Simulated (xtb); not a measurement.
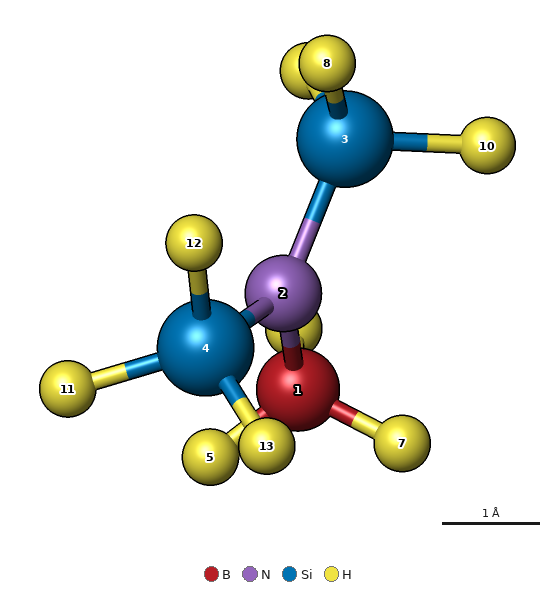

*The structure as given in the input (ball-and-stick view, seen at a tilt; atoms are numbered from 1 in the order of the input).*

BSi$_{2}$NH$_{9}$ (charge −1): geometry relaxation (part 1 of 4)

The run: geometry relaxation of BSi$_{2}$NH$_{9}$, charge −1, SMILES [BH3-]N([SiH3])[SiH3]. Method and program: GFN1-xTB (xtb 6.7.1).

## Input file (struc.tmol)
```
$coord
     -0.622759244370      2.593271160824     -1.666511674785  b
     -0.083469202925      0.158963761604     -0.041196029517  n
      1.135082894018      0.377945224925      2.984331085054  si
     -0.719002995898     -2.699700536163     -1.387021180953  si
     -2.219124285409      1.932830777528     -3.007423538297  h
     -1.296371018755      4.303567789916     -0.255661047401  h
      1.441728752261      2.871778997071     -2.783963424060  h
      1.543490504072     -1.874230370404      4.229377142264  h
     -0.248480088127      2.200264818686      4.578296173915  h
      3.617616103939      1.742251897860      2.902581532903  h
     -3.387523051004     -3.272722188933     -2.154835802650  h
     -0.197929914293     -4.884866443113      0.435090542934  h
      0.801546233021     -3.440567663322     -3.466683678365  h
$end
```

Launched with:
```bash
xtb struc.tmol --chrg -1 --gfn 1 --opt normal > run.log 2> xtb.err
```

## The program's output
```
* xtb version 6.7.1
   ID    Z sym.   atoms
    1    5 b      1
    2    7 n      2
    3   14 si     3, 4
    4    1 h      5-13

           -------------------------------------------------
          |                Calculation Setup                |
           -------------------------------------------------

          program call               : xtb struc.tmol --chrg -1 --gfn 1 --opt normal
          coordinate file            : struc.tmol
          omp threads                :                     1

molecular fragmentation (1/2 indicates fragments):
1111111112112
# atoms in fragment 1/2:    11     2
 fragment masses (1/2) :       88.04        2.02
CMA distance (Bohr)    :   2.341
constraining FC (au)   :  0.0500

           -------------------------------------------------
          |                 G F N 1 - x T B                 |
           -------------------------------------------------

      * Hamiltonian:
        H0-scaling (s, p, d)           1.850000    2.250000    2.000000
        zeta-weighting                 0.000000
      * Dispersion:
        s8                             2.400000
        a1                             0.630000
        a2                             5.000000
        s9                             0.000000
      * Repulsion:
        kExp                           1.500000
        rExp                           1.000000
      * Coulomb:
        alpha                          2.000000
        third order                    atomic
        anisotropic                    false
      * Halogen bond correction:
        rad-scale                      1.300000
        damping                        0.440000

          ...................................................
          :                      SETUP                      :
          :.................................................:
          :  # basis functions                  46          :
          :  # atomic orbitals                  44          :
          :  # shells                           28          :
          :  # electrons                        26          :
          :  # halogen bonds                     0          :
          :  max. iterations                   250          :
          :  Hamiltonian                  GFN1-xTB          :
          :  restarted?                      false          :
          :  GBSA solvation                  false          :
          :  PC potential                    false          :
          :  electronic temp.          300.0000000     K    :
          :  accuracy                    1.0000000          :
          :  -> integral cutoff          0.2500000E+02      :
          :  -> integral neglect         0.1000000E-07      :
          :  -> SCF convergence          0.1000000E-05 Eh   :
          :  -> wf. convergence          0.2000000E-04 e    :
          :  Broyden damping             0.4000000          :
          :  net charge                         -1          :
          :  unpaired electrons                  0          :
          ...................................................

 iter      E             dE          RMSdq      gap      omega  full diag
   1    -13.5006966 -0.135007E+02  0.702E+00    4.62       0.0  T
   2    -13.5370744 -0.363778E-01  0.423E+00    4.96       1.0  T
   3    -13.5342005  0.287392E-02  0.975E-01    4.39       1.0  T
   4    -13.5405297 -0.632921E-02  0.249E-01    4.69       1.0  T
   5    -13.5407081 -0.178428E-03  0.713E-02    4.68       1.0  T
   6    -13.5407247 -0.165941E-04  0.594E-03    4.70       4.7  T
   7    -13.5407248 -0.980145E-07  0.111E-03    4.70      25.0  T
   8    -13.5407248 -0.637066E-08  0.503E-04    4.70      55.2  T
   9    -13.5407248 -0.498815E-09  0.235E-04    4.70     118.2  T
  10    -13.5407248 -0.204519E-09  0.208E-05    4.70    1335.4  T
  11    -13.5407248 -0.205702E-11  0.533E-06    4.70    5204.3  T

   *** convergence criteria satisfied after 11 iterations ***

         #    Occupation            Energy/Eh            Energy/eV
      -------------------------------------------------------------
         1        2.0000           -0.5351462             -14.5621
       ...           ...                  ...                  ...
         7        2.0000           -0.2995394              -8.1509
         8        2.0000           -0.2982708              -8.1164
         9        2.0000           -0.2858318              -7.7779
        10        2.0000           -0.2598092              -7.0698
        11        2.0000           -0.2511589              -6.8344
        12        2.0000           -0.2173032              -5.9131
        13        2.0000           -0.1995853              -5.4310 (HOMO)
        14                         -0.0269746              -0.7340 (LUMO)
        15                         -0.0045937              -0.1250
        16                          0.0050490               0.1374
        17                          0.0162940               0.4434
        18                          0.0390249               1.0619
       ...                                ...                  ...
        44                          1.9796024              53.8677
      -------------------------------------------------------------
                  HL-Gap            0.1726106 Eh            4.6970 eV
             Fermi-level           -0.1132799 Eh           -3.0825 eV

 SCC (total)                   0 d,  0 h,  0 min,  0.038 sec
 SCC setup                      ...        0 min,  0.000 sec (  0.572%)
 Dispersion                     ...        0 min,  0.000 sec (  0.263%)
 classical contributions        ...        0 min,  0.000 sec (  0.111%)
 integral evaluation            ...        0 min,  0.009 sec ( 23.075%)
 iterations                     ...        0 min,  0.011 sec ( 28.297%)
 molecular gradient             ...        0 min,  0.017 sec ( 46.565%)
 printout                       ...        0 min,  0.000 sec (  1.022%)

         :::::::::::::::::::::::::::::::::::::::::::::::::::::
         ::                     SUMMARY                     ::
         :::::::::::::::::::::::::::::::::::::::::::::::::::::
         :: total energy             -13.419429527925 Eh    ::
         :: gradient norm              0.107387016372 Eh/a0 ::
         :: HOMO-LUMO gap              4.696974369739 eV    ::
         ::.................................................::
         :: SCC energy               -13.540724846677 Eh    ::
         :: -> electrostatic           0.115502465536 Eh    ::
         :: repulsion energy           0.126097562492 Eh    ::
         :: dispersion energy         -0.004802243740 Eh    ::
         :: halogen bond corr.         0.000000000000 Eh    ::
         :: add. restraining           0.000000000000 Eh    ::
         :: total charge              -1.000000000000 e     ::
         :::::::::::::::::::::::::::::::::::::::::::::::::::::

      -----------------------------------------------------------
     |                   =====================                   |
     |                        A N C O P T                        |
     |                   =====================                   |
     |               Approximate Normal Coordinate               |
     |                Rational Function Optimizer                |
      -----------------------------------------------------------
      -----------------------------------------------------------
     |                   =====================                   |
     |                        A N C O P T                        |
     |                   =====================                   |
     |               Approximate Normal Coordinate               |
     |                Rational Function Optimizer                |
      -----------------------------------------------------------

          ...................................................
          :                      SETUP                      :
          :.................................................:
          :   optimization level            normal          :
          :   max. optcycles                   200          :
          :   ANC micro-cycles                  20          :
          :   degrees of freedom                33          :
          :.................................................:
          :   RF solver                   davidson          :
          :   write xtbopt.log                true          :
          :   linear?                        false          :
          :   energy convergence         0.5000000E-05 Eh   :
          :   grad. convergence          0.1000000E-02 Eh/α :
          :   maxmium RF displ.          1.0000000          :
          :   Hlow (freq-cutoff)         0.1000000E-01      :
          :   Hmax (freq-cutoff)         5.0000000          :
          :   S6 in model hess.         20.0000000          :
          ...................................................

generating ANC from exact Hessian ...
Using Lindh-Hessian (1995)
 Shifting diagonal of input Hessian by    8.3035067019073469E-003
 Lowest  eigenvalues of input Hessian
    0.000000    0.000000    0.000000    0.000000    0.000000    0.000000
    0.010000    0.010436    0.010872    0.013672    0.015053    0.015866
    0.023258    0.026106    0.026706    0.028618    0.030712    0.033440
 Highest eigenvalues
    0.675526    0.721849    0.780984    0.839342    1.205657    1.507811

........................................................................
.............................. CYCLE    1 ..............................
........................................................................

 iter      E             dE          RMSdq      gap      omega  full diag
   1    -13.5407248 -0.135407E+02  0.732E-07    4.70       0.0  T
   2    -13.5407248 -0.337508E-13  0.218E-07    4.70  100000.0  T
   3    -13.5407248  0.177636E-13  0.110E-07    4.70  100000.0  T
     SCC iter.                  ...        0 min,  0.003 sec
     gradient                   ...        0 min,  0.018 sec
 * total energy  :   -13.4194295 Eh     change       -0.1172396E-12 Eh
   gradient norm :     0.1073870 Eh/α   predicted     0.0000000E+00 (-100.00%)
   displ. norm   :     0.4815218 α      lambda       -0.3029174E-01
   maximum displ.:     0.1973611 α      in ANC's #14, #20, #12, ...

........................................................................
.............................. CYCLE    2 ..............................
........................................................................

 iter      E             dE          RMSdq      gap      omega  full diag
   1    -13.5505658 -0.135506E+02  0.161E-01    4.93       0.0  T
   2    -13.5507512 -0.185390E-03  0.605E-02    4.88       1.0  T
   3    -13.5507691 -0.179124E-04  0.219E-02    4.89       1.3  T
   4    -13.5507715 -0.240095E-05  0.258E-03    4.89      10.8  T
   5    -13.5507715 -0.630002E-08  0.875E-04    4.89      31.7  T
   6    -13.5507715 -0.927484E-09  0.151E-04    4.89     183.3  T
   7    -13.5507715 -0.465157E-10  0.291E-05    4.89     954.1  T
     SCC iter.                  ...        0 min,  0.006 sec
     gradient                   ...        0 min,  0.017 sec
 * total energy  :   -13.4372818 Eh     change       -0.1785226E-01 Eh
   gradient norm :     0.0485499 Eh/α   predicted    -0.1865763E-01 (   4.51%)
   displ. norm   :     0.2658236 α      lambda       -0.6475936E-02
   maximum displ.:     0.1459360 α      in ANC's #5, #12, #11, ...

........................................................................
.............................. CYCLE    3 ..............................
........................................................................

 iter      E             dE          RMSdq      gap      omega  full diag
   1    -13.5546922 -0.135547E+02  0.123E-01    4.95       0.0  T
   2    -13.5548003 -0.108061E-03  0.517E-02    4.97       1.0  T
   3    -13.5548080 -0.773146E-05  0.218E-02    4.99       1.3  T
   4    -13.5548090 -0.105791E-05  0.614E-03    4.99       4.5  T
   5    -13.5548091 -0.608465E-07  0.186E-03    4.99      14.9  T
   6    -13.5548091 -0.571906E-08  0.388E-04    4.99      71.5  T
   7    -13.5548091 -0.179529E-09  0.157E-04    4.99     176.6  T
   8    -13.5548091 -0.227178E-10  0.157E-05    4.99    1766.1  T
     SCC iter.                  ...        0 min,  0.007 sec
     gradient                   ...        0 min,  0.017 sec
 * total energy  :   -13.4409066 Eh     change       -0.3624798E-02 Eh
   gradient norm :     0.0229244 Eh/α   predicted    -0.3466771E-02 (  -4.36%)
   displ. norm   :     0.2534490 α      lambda       -0.1868363E-02
   maximum displ.:     0.2156437 α      in ANC's #5, #4, #9, ...

........................................................................
.............................. CYCLE    4 ..............................
........................................................................

 iter      E             dE          RMSdq      gap      omega  full diag
   1    -13.5561534 -0.135562E+02  0.554E-02    5.06       0.0  T
   2    -13.5561896 -0.362440E-04  0.196E-02    5.08       1.4  T
   3    -13.5561913 -0.169344E-05  0.871E-03    5.09       3.2  T
   4    -13.5561914 -0.106973E-06  0.275E-03    5.09      10.1  T
   5    -13.5561914 -0.190104E-07  0.885E-04    5.09      31.3  T
   6    -13.5561914 -0.173349E-08  0.186E-04    5.09     149.2  T
   7    -13.5561914 -0.954437E-10  0.825E-05    5.09     336.0  T
     SCC iter.                  ...        0 min,  0.006 sec
     gradient                   ...        0 min,  0.017 sec
 * total energy  :   -13.4422545 Eh     change       -0.1347951E-02 Eh
   gradient norm :     0.0181194 Eh/α   predicted    -0.9941897E-03 ( -26.24%)
   displ. norm   :     0.3618236 α      lambda       -0.1739751E-02
   maximum displ.:     0.2972712 α      in ANC's #5, #6, #4, ...

........................................................................
.............................. CYCLE    5 ..............................
........................................................................

 iter      E             dE          RMSdq      gap      omega  full diag
   1    -13.5560996 -0.135561E+02  0.818E-02    5.16       0.0  T
   2    -13.5561822 -0.825786E-04  0.250E-02    5.19       1.1  T
   3    -13.5561857 -0.350419E-05  0.977E-03    5.20       2.8  T
   4    -13.5561859 -0.191857E-06  0.292E-03    5.20       9.5  T
   5    -13.5561859 -0.170086E-07  0.130E-03    5.20      21.3  T
   6    -13.5561859 -0.158899E-08  0.191E-04    5.20     145.4  T
   7    -13.5561859 -0.892779E-10  0.729E-05    5.20     380.3  T
     SCC iter.                  ...        0 min,  0.006 sec
     gradient                   ...        0 min,  0.017 sec
 * total energy  :   -13.4434541 Eh     change       -0.1199531E-02 Eh
   gradient norm :     0.0122155 Eh/α   predicted    -0.9837565E-03 ( -17.99%)
   displ. norm   :     0.3215900 α      lambda       -0.9483349E-03
   maximum displ.:     0.2569351 α      in ANC's #5, #3, #6, ...

........................................................................
.............................. CYCLE    6 ..............................
........................................................................
```

Time and hardware: the xtb run behind this (13 atoms in its input) took 0.63 s of wall time on one thread of Intel Xeon at 2.5 GHz (Skylake/Cascade Lake). The host was shared with other jobs.
